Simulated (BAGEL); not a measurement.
# HF/3-21G (density fitting with qzvpp-jkfit) run of CH5BrSi (SMILES [H][Si]([H])(C)Br)

What is the vertical singlet–triplet gap of CH5BrSi at HF/3-21G (density fitting with qzvpp-jkfit)? 

The calculation is run with BAGEL 1.2.2.

4 further runs of the same task are left out: 3 that didn't finish, 1 set aside as unsound or not needed. Runs told in other sessions of the task aren't counted.

## (1) The structure to begin with

CH5BrSi: 8 atoms, total charge 0, spin state singlet. SMILES: `[H][Si]([H])(C)Br`. Geometry: relaxed at GFN2-xTB.

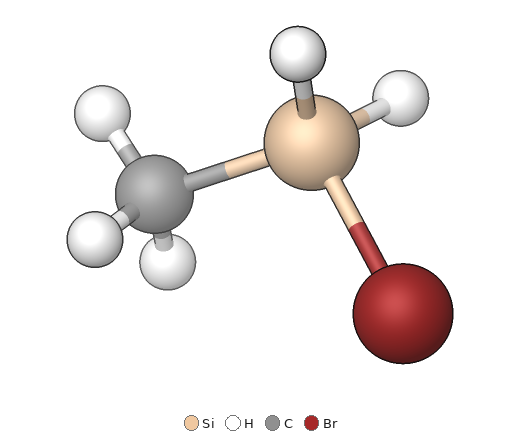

Viewed from a chosen angle; silicon light orange, hydrogen white, carbon grey, bromine red.

## (2) A single-point energy at HF/3-21G (density fitting with qzvpp-jkfit)

The input, job.json:

```json
{ "bagel" : [

{
  "title" : "molecule",
  "basis" : "3-21g",
  "df_basis" : "qzvpp-jkfit",
  "angstrom" : true,
  "geometry" : [
    { "atom" : "Si", "xyz" : [    0.502550,   -0.619000,    0.360310 ] },
    { "atom" : "H", "xyz" : [    0.454730,   -0.720240,    1.812290 ] },
    { "atom" : "H", "xyz" : [    1.852830,   -0.738230,   -0.171110 ] },
    { "atom" : "C", "xyz" : [   -0.417350,    0.890380,   -0.302810 ] },
    { "atom" : "H", "xyz" : [    0.023680,    1.809870,    0.070730 ] },
    { "atom" : "H", "xyz" : [   -1.463940,    0.879390,   -0.006670 ] },
    { "atom" : "H", "xyz" : [   -0.385230,    0.925300,   -1.390100 ] },
    { "atom" : "Br", "xyz" : [   -0.567270,   -2.427470,   -0.372630 ] }
  ]
},
{ "title" : "hf" },
{ "title" : "print", "file" : "orbitals.molden", "orbitals" : true }

]}
```

On the command line:

```bash
$ BAGEL_NUM_THREADS=1 BAGEL job.json > job.out
```

Standard output:

```text
* using 1 threads per process

  ===============================================================
  ===============================================================

  *** Geometry ***

  { "atom" : "Si", "xyz" : [      0.949682,     -1.169740,      0.680887 ] },
  { "atom" : "H", "xyz" : [      0.859315,     -1.361056,      3.424732 ] },
  { "atom" : "H", "xyz" : [      3.501341,     -1.395053,     -0.323351 ] },
  { "atom" : "C", "xyz" : [     -0.788677,      1.682574,     -0.572228 ] },
  { "atom" : "H", "xyz" : [      0.044749,      3.420159,      0.133660 ] },
  { "atom" : "H", "xyz" : [     -2.766446,      1.661806,     -0.012604 ] },
  { "atom" : "H", "xyz" : [     -0.727979,      1.748564,     -2.626908 ] },
  { "atom" : "Br", "xyz" : [     -1.071985,     -4.587253,     -0.704169 ] },

  Number of auxiliary basis functions:      559

  Since a DF basis is specified, we compute 2- and 3-index integrals:
    o Being stored without compression. Storage requirement is 0.013 GB

  Number of basis functions:       54
  Number of electrons      :       60

    * METHOD: MOLECULE                             0.26

  *** RHF ***

  === Nuclear Repulsion ===
   233.2049992172

      * DIIS with orbital gradients will be used.

  === RHF iteration (3-21g) ===
      0      -2887.98311149          0.01263327           0.07
      1      -2888.03326300          0.00383294           0.07
      2      -2888.03796663          0.00094263           0.07
      3      -2888.03824958          0.00011971           0.07
      4      -2888.03825813          0.00002563           0.07
      5      -2888.03825895          0.00000556           0.07
      6      -2888.03825899          0.00000125           0.07
      7      -2888.03825899          0.00000012           0.07
      8      -2888.03825899          0.00000003           0.07
      9      -2888.03825899          0.00000001           0.07
    * SCF iteration converged.

    * Permanent dipole moment:
           (   -0.382145,    -1.083062,    -0.255770) a.u.

    * METHOD: HF                                   0.88

    * METHOD: PRINT                                0.01

  ===============================================================
```

Wall time 1.3 s (1 thread of Arm Neoverse V1, shared host).

## (3) The triplet at the same level

Edit job.json of step 2 so:

```diff
@@ -6,3 +6,3 @@
   "df_basis" : "qzvpp-jkfit",
-  "angstrom" : true,
+  "angstrom" : "true",
   "geometry" : [
@@ -18,4 +18,12 @@
 },
-{ "title" : "hf" },
-{ "title" : "print", "file" : "orbitals.molden", "orbitals" : true }
+{
+  "title" : "uhf",
+  "charge" : 0,
+  "nopen" : 2
+},
+{
+  "title" : "print",
+  "file" : "orbitals.molden",
+  "orbitals" : "true"
+}
```

On the command line:

```bash
$ BAGEL_NUM_THREADS=1 BAGEL job.json > job.out
```

Standard output:

```text
* using 1 threads per process

  ===============================================================
  ===============================================================

  *** Geometry ***

  { "atom" : "Si", "xyz" : [      0.949682,     -1.169740,      0.680887 ] },
  { "atom" : "H", "xyz" : [      0.859315,     -1.361056,      3.424732 ] },
  { "atom" : "H", "xyz" : [      3.501341,     -1.395053,     -0.323351 ] },
  { "atom" : "C", "xyz" : [     -0.788677,      1.682574,     -0.572228 ] },
  { "atom" : "H", "xyz" : [      0.044749,      3.420159,      0.133660 ] },
  { "atom" : "H", "xyz" : [     -2.766446,      1.661806,     -0.012604 ] },
  { "atom" : "H", "xyz" : [     -0.727979,      1.748564,     -2.626908 ] },
  { "atom" : "Br", "xyz" : [     -1.071985,     -4.587253,     -0.704169 ] },

  Number of auxiliary basis functions:      559

  Since a DF basis is specified, we compute 2- and 3-index integrals:
    o Being stored without compression. Storage requirement is 0.013 GB

  Number of basis functions:       54
  Number of electrons      :       60

    * METHOD: MOLECULE                             0.26

  *** Open-shell HF ***

  === Nuclear Repulsion ===
   233.2049992172

      * DIIS with orbital gradients will be used.

  === UHF iteration (3-21g) ===
      0      -2887.68230814          0.02630656           0.12
      1      -2887.75359323          0.00947586           0.12
      2      -2887.77188938          0.00502547           0.12
      3      -2887.77854746          0.00285159           0.12
      4      -2887.78627274          0.00125156           0.12
      5      -2887.78815756          0.00021447           0.12
      6      -2887.78835737          0.00009556           0.12
      7      -2887.78842457          0.00004201           0.12
      8      -2887.78844379          0.00001810           0.12
      9      -2887.78844606          0.00000859           0.12
     10      -2887.78844634          0.00000397           0.12
     11      -2887.78844639          0.00000223           0.12
     12      -2887.78844640          0.00000181           0.12
     13      -2887.78844641          0.00000140           0.12
     14      -2887.78844641          0.00000111           0.12
     15      -2887.78844642          0.00000104           0.12
     16      -2887.78844642          0.00000101           0.12
     17      -2887.78844642          0.00000099           0.12
     18      -2887.78844642          0.00000099           0.12
     19      -2887.78844643          0.00000098           0.12
     20      -2887.78844644          0.00000095           0.12
     21      -2887.78844646          0.00000091           0.12
     22      -2887.78844650          0.00000084           0.12
     23      -2887.78844656          0.00000071           0.12
     24      -2887.78844660          0.00000057           0.12
     25      -2887.78844662          0.00000041           0.12
     26      -2887.78844663          0.00000021           0.12
     27      -2887.78844663          0.00000012           0.12
     28      -2887.78844663          0.00000008           0.12
     29      -2887.78844663          0.00000007           0.12
     30      -2887.78844663          0.00000006           0.12
     31      -2887.78844663          0.00000005           0.12
     32      -2887.78844663          0.00000005           0.12
     33      -2887.78844663          0.00000005           0.12
     34      -2887.78844663          0.00000004           0.12
     35      -2887.78844663          0.00000002           0.12
     36      -2887.78844663          0.00000002           0.12
     37      -2887.78844663          0.00000001           0.12
    * SCF iteration converged.

    * S^2 (UHF) is 2.0084

    * Permanent dipole moment:
           (    0.657462,     0.783888,     0.449551) a.u.

    * METHOD: UHF                                  4.73

    * METHOD: PRINT                                0.01

  ===============================================================
```

Wall time 5.4 s (1 thread of Arm Neoverse V1, shared host).

## (4) Results

At HF/3-21G (density fitting with qzvpp-jkfit):

| quantity | value |
| --- | --- |
| singlet: total energy | -2888.03826 Eh |
| singlet: dipole moment | 2.99 D |
| singlet: HOMO energy | -10.77 eV |
| singlet: LUMO energy | 3.60 eV |
| singlet: HOMO–LUMO gap | 14.38 eV |
| triplet: total energy | -2887.78845 Eh |
| triplet: dipole moment | 2.84 D |
| triplet: ⟨S²⟩ | 2.008 |
| vertical energy of the triplet above the singlet | 6.798 eV |

In words: At this shape the triplet lies 6.80 eV (157 kcal/mol) above the singlet.
